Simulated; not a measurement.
# Structure of Ga₄AsP₃

Ga₄AsP₃ (space group P4̄3m, No. 215); a = 5.443 Å. This is the relaxed structure, by LDA.

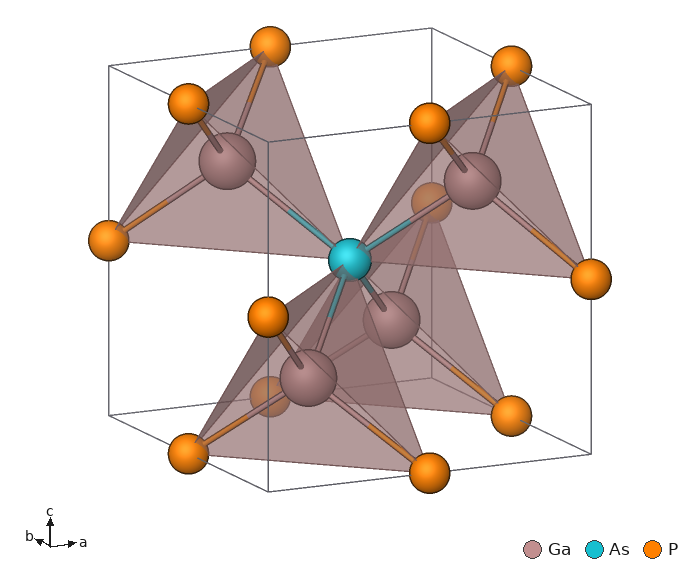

The Ga atoms sit inside the shaded polyhedra. Thin lines mark the conventional cell.

Around each Ga lie three P and one As, at the corners of a tetrahedron, 2.34–2.40 Å away. Each As is bound to four Ga. Each P is bound to four Ga. Taken together, the bonds run through the whole crystal in three dimensions.

With 1 formula unit in a cell of 161.3 Å³ the density is 4.60 g/cm³. This arrangement was built for the calculation; it isn't taken from a measured crystal.

Cost of the run (cell relaxation, LDA, Ga4AsP3, 8 atoms, k-mesh 6×6×6, cutoff 420 eV): 13 s of wall time on 4 threads of Arm Neoverse V1, shared host.
